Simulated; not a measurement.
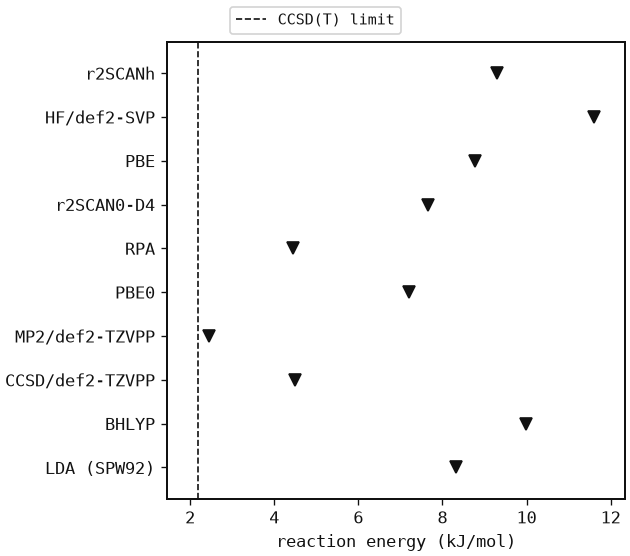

Electronic reaction energy of CH₆N₂O (NC(N)O) + NH₃ (N) → CH₇N₃ (NC(N)N) + H₂O (O) (SMILES in brackets) at several levels (functionals in def2-TZVPP unless a basis is named), isolated molecules at PBE0-D4 triple-zeta geometries, minima by their frequencies, no zero-point or thermal terms. The line is frozen-core CCSD(T) at the basis limit (MP2 extrapolated from triple and quadruple zeta, plus CCSD(T) less MP2 in a smaller set). RPA holds a correlation term that converges slowly with the basis, so part of the distance to the limit is basis error. No dispersion term is added to r2SCANh, PBE, PBE0 and BHLYP. The distance of HF/def2-SVP, MP2/def2-TZVPP and CCSD/def2-TZVPP to the limit includes basis error.

Q: What do zero-point energy and temperature add?

A: Zero-point change −1.4 kJ/mol; at 298.15 K and 1 bar the CCSD(T) limit plus thermal terms gives an enthalpy of reaction of 1.3 and a free energy of 4.1 kJ/mol (harmonic PBE0-D4 modes, ideal gas).

Q: Give the values.

A:
| level | kJ/mol | less CCSD(T) limit |
| --- | --- | --- |
| r2SCANh | 9.3 | 7.1 |
| HF/def2-SVP | 11.6 | 9.4 |
| PBE | 8.8 | 6.6 |
| r2SCAN0-D4 | 7.7 | 5.5 |
| RPA | 4.4 | 2.2 |
| PBE0 | 7.2 | 5.0 |
| MP2/def2-TZVPP | 2.4 | 0.2 |
| CCSD/def2-TZVPP | 4.5 | 2.3 |
| BHLYP | 10.0 | 7.8 |
| LDA (SPW92) | 8.3 | 6.1 |
| CCSD(T) limit | 2.2 | 0.0 |
